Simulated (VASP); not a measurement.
# LiCl: single-point calculation

- system: LiCl (2 atoms in the cell)
- method: DFT, plane waves, PAW, settings varied from a PBEsol run (VASP 6.6.1)

The structure was built on a prototype by a generator. The geometry comes from this level: r2SCAN.

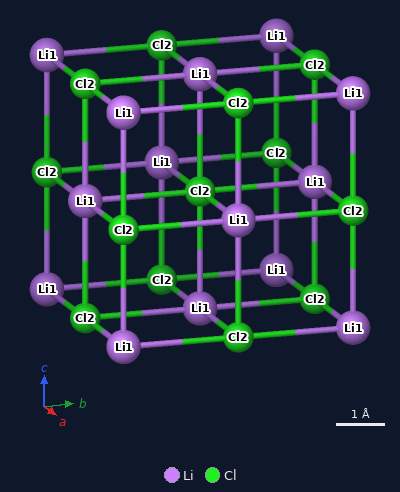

*The structure as given in the input (ball-and-stick view of the cell 4 times as large as that of the calculation, set on its symmetry axes, seen slightly off an axis; atoms are numbered from 1 in the order of the input).*

Summary

```csv
quantity,value
outcome,converged
space group (tolerance 0.01 Å),Fm-3m (225)
electrons treated,9
free energy,−7.5489 eV
Fermi energy,−0.722 eV
pressure,−36.35 GPa
largest force (length of the vector),under 0.001 eV/Å
hardware,"1 CPU thread, shared host"
wall time,5.6 s
peak memory,0.15 GiB
```

Settings chosen away from the usual ones: NELECT changed by -1 from the neutral count; EDIFF = 1e-09; NELM = 65. These settings are looser than, or depart from, a standard set-up, so the numbers are not reference values for this system.

INCAR
```
ENCUT = 520.000000
SIGMA = 0.010000
GGA = PS
PREC = Accurate
IBRION = -1
ISIF = 2
ISMEAR = 0
NBANDS = 12
NSW = 0
LASPH = .TRUE.
LCHARG = .FALSE.
LWAVE = .FALSE.
LREAL = .FALSE.
NELECT = 9
EDIFF = 1e-09
NELM = 65
```

KPOINTS
```
KPOINTS created by Atomic Simulation Environment
0
Gamma
8 8 8
0 0 0
```

POSCAR
```
Li Cl
 1.0000000000000000
    -0.0000000000000000    2.5560369973268311    2.5560369973268311
     2.5560369973268311   -0.0000000000000000    2.5560369973268311
     2.5560369973268311    2.5560369973268311   -0.0000000000000000
 Li  Cl
   1   1
Cartesian
  0.0000000000000000 -0.0000000000000000 -0.0000000000000000
  2.5560369973268307  2.5560369973268307  2.5560369973268307
```

Launch command:
```bash
mpirun -np 1 vasp_std
```

OSZICAR
```
N       E                     dE             d eps       ncg     rms          rms(c)
DAV:   1     0.316108212169E+02    0.31611E+02   -0.32504E+03   696   0.635E+02
DAV:   2    -0.548411804050E+01   -0.37095E+02   -0.35933E+02   868   0.129E+02
DAV:   3    -0.746931300389E+01   -0.19852E+01   -0.19625E+01   908   0.291E+01
DAV:   4    -0.752282701603E+01   -0.53514E-01   -0.53501E-01   988   0.495E+00
DAV:   5    -0.752327395544E+01   -0.44694E-03   -0.44693E-03   896   0.460E-01    0.327E+00
DAV:   6    -0.754191101370E+01   -0.18637E-01   -0.13668E+00   852   0.468E+00    0.105E+00
DAV:   7    -0.754663668430E+01   -0.47257E-02   -0.44952E-02   788   0.136E+00    0.864E-01
DAV:   8    -0.754872966031E+01   -0.20930E-02   -0.10866E-03   912   0.293E-01    0.156E-01
DAV:   9    -0.754885028496E+01   -0.12062E-03   -0.49754E-05   900   0.611E-02    0.196E-02
DAV:  10    -0.754885168255E+01   -0.13976E-05   -0.93473E-06   972   0.203E-02    0.290E-03
DAV:  11    -0.754885088452E+01    0.79803E-06   -0.62478E-07   848   0.576E-03    0.186E-03
DAV:  12    -0.754885081152E+01    0.73007E-07   -0.25302E-07   860   0.264E-03    0.844E-04
DAV:  13    -0.754885070956E+01    0.10196E-06   -0.17706E-08   864   0.798E-04    0.137E-04
DAV:  14    -0.754885070870E+01    0.86334E-09   -0.10463E-09   704   0.189E-04
   1 F= -.75488507E+01 E0= -.75487197E+01  d E =-.262076E-03
```

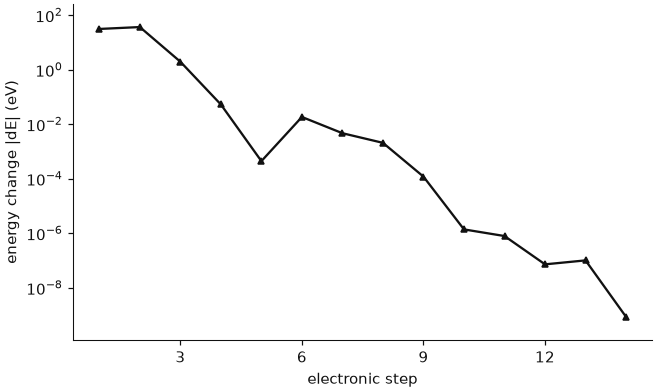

*Convergence of the self-consistent field: energy change |dE| against the electronic step.*

It takes 14 electronic steps. The density is held fixed in the first few steps, and dE rises again when its update begins.

Parts of OUTCAR
```
k-points           NKPTS =     29   k-points in BZ     NKDIM =     29   number of bands    NBANDS=     12

   NELECT =       9.0000    total number of electrons

   dimension x,y,z NGX =    28 NGY =   28 NGZ =   28
   dimension x,y,z NGXF=    56 NGYF=   56 NGZF=   56

  energy-cutoff  :      520.00
  volume of cell :       33.40
      direct lattice vectors                 reciprocal lattice vectors
     0.000000000  2.556036997  2.556036997    -0.195615322  0.195615322  0.195615322
     2.556036997  0.000000000  2.556036997     0.195615322 -0.195615322  0.195615322
     2.556036997  2.556036997  0.000000000     0.195615322  0.195615322 -0.195615322

 k-points in reciprocal lattice and weights: KPOINTS created by Atomic Simulation Env
   0.00000000  0.00000000  0.00000000       0.002
   0.12500000  0.00000000  0.00000000       0.016
   0.25000000  0.00000000  0.00000000       0.016
   0.37500000  0.00000000  0.00000000       0.016
   0.50000000  0.00000000  0.00000000       0.008
   0.12500000  0.12500000  0.00000000       0.012
   0.25000000  0.12500000  0.00000000       0.047
   0.37500000  0.12500000  0.00000000       0.047
   0.50000000  0.12500000  0.00000000       0.047
  -0.37500000  0.12500000  0.00000000       0.047
  -0.25000000  0.12500000  0.00000000       0.047
  -0.12500000  0.12500000  0.00000000       0.023
   0.25000000  0.25000000  0.00000000       0.012
   0.37500000  0.25000000  0.00000000       0.047
   0.50000000  0.25000000  0.00000000       0.047
  -0.37500000  0.25000000  0.00000000       0.047
  -0.25000000  0.25000000  0.00000000       0.023
   0.37500000  0.37500000  0.00000000       0.012
   0.50000000  0.37500000  0.00000000       0.047
  -0.37500000  0.37500000  0.00000000       0.023
   0.50000000  0.50000000  0.00000000       0.006
   0.37500000  0.25000000  0.12500000       0.047
   0.50000000  0.25000000  0.12500000       0.094
  -0.37500000  0.25000000  0.12500000       0.047
   0.50000000  0.37500000  0.12500000       0.047
  -0.37500000  0.37500000  0.12500000       0.094
  -0.25000000  0.37500000  0.12500000       0.047
  -0.37500000  0.50000000  0.12500000       0.023
  -0.25000000  0.50000000  0.25000000       0.012

 E-fermi :  -0.7222

 k-point     1 :       0.0000    0.0000    0.0000
  band No.  band energies     occupation
      1     -41.0222      2.00000
      2     -13.8412      2.00000
      3      -0.3672      0.00000
      4      -0.3672      0.00000
      5      -0.3672      0.00000
      6       7.3720      0.00000
      7      12.7357      0.00000
      8      12.7357      0.00000
      9      12.7357      0.00000
     10      15.2267      0.00000
     11      15.2267      0.00000
     12      16.0876      0.00000

 k-point     2 :       0.1250    0.0000    0.0000
  band No.  band energies     occupation
      1     -41.0218      2.00000
      2     -13.7772      2.00000
      3      -0.7843      2.00000
      4      -0.4034      0.00000
      5      -0.4034      0.00000
      6       7.7818      0.00000
      7      12.0365      0.00000
      8      12.7311      0.00000
      9      12.7311      0.00000
     10      14.0493      0.00000
     11      14.0493      0.00000
     12      16.5021      0.00000

 k-point     3 :       0.2500    0.0000    0.0000
  band No.  band energies     occupation
      1     -41.0206      2.00000
      2     -13.6155      2.00000
      3      -1.6613      2.00000
      4      -0.4873      0.00000
      5      -0.4873      0.00000
      6       8.2291      0.00000
      7      11.7599      0.00000
      8      11.7599      0.00000
      9      11.7922      0.00000
     10      14.7200      0.00000
     11      14.7200      0.00000
     12      17.0575      0.00000

 k-point     4 :       0.3750    0.0000    0.0000
  band No.  band energies     occupation
      1     -41.0194      2.00000
      2     -13.4425      2.00000
      3      -2.4266      2.00000
      4      -0.5665      0.00000
      5      -0.5665      0.00000
      6       7.9997      0.00000
      7      10.9137      0.00000
      8      10.9137      0.00000
      9      12.8972      0.00000
     10      16.3637      0.00000
     11      16.3637      0.00000
     12      17.7109      0.00000

 k-point     5 :       0.5000    0.0000    0.0000
  band No.  band energies     occupation
      1     -41.0189      2.00000
      2     -13.3672      2.00000
      3      -2.7225      2.00000
      4      -0.5981      0.00000
      5      -0.5981      0.00000
      6       7.8223      0.00000
      7      10.6184      0.00000
      8      10.6185      0.00000
      9      13.6958      0.00000
     10      17.5850      0.00000
     11      17.5850      0.00000
     12      18.4296      0.00000

 [... the levels of 23 k-points are left out ...]

 k-point    29 :      -0.2500    0.5000    0.2500
  band No.  band energies     occupation
      1     -41.0179      2.00000
      2     -13.1729      2.00000
      3      -2.1204      2.00000
      4      -2.1204      2.00000
      5      -1.2349      2.00000
      6      10.5747      0.00000
      7      11.1635      0.00000
      8      11.1635      0.00000
      9      11.3299      0.00000
     10      17.0332      0.00000
     11      17.0332      0.00000
     12      18.8980      0.00000

  Total       -7.5784783     -7.5784783     -7.5784783      0.0000000      0.0000000      0.0000000
  in kB     -363.5475232   -363.5475232   -363.5475232      0.0000000      0.0000000      0.0000000
  external PRESSURE =    -363.5475232 kB  Pullay stress =       0.0000000 kB

 POSITION                                       TOTAL-FORCE (eV/Angst)
 -----------------------------------------------------------------------------------
      0.00000      0.00000      0.00000        -0.000000     -0.000000     -0.000000
      2.55604      2.55604      2.55604         0.000000      0.000000      0.000000
 -----------------------------------------------------------------------------------
    total drift:                                0.000000      0.000000      0.000000

  FREE ENERGIE OF THE ION-ELECTRON SYSTEM (eV)
  ---------------------------------------------------
  free  energy   TOTEN  =        -7.5488507087 eV

  energy  without entropy=       -7.5485886332  energy(sigma->0) =       -7.54871967
```

Hardware: one MPI rank of Intel Xeon 6975P-C. The machine was shared with other jobs.
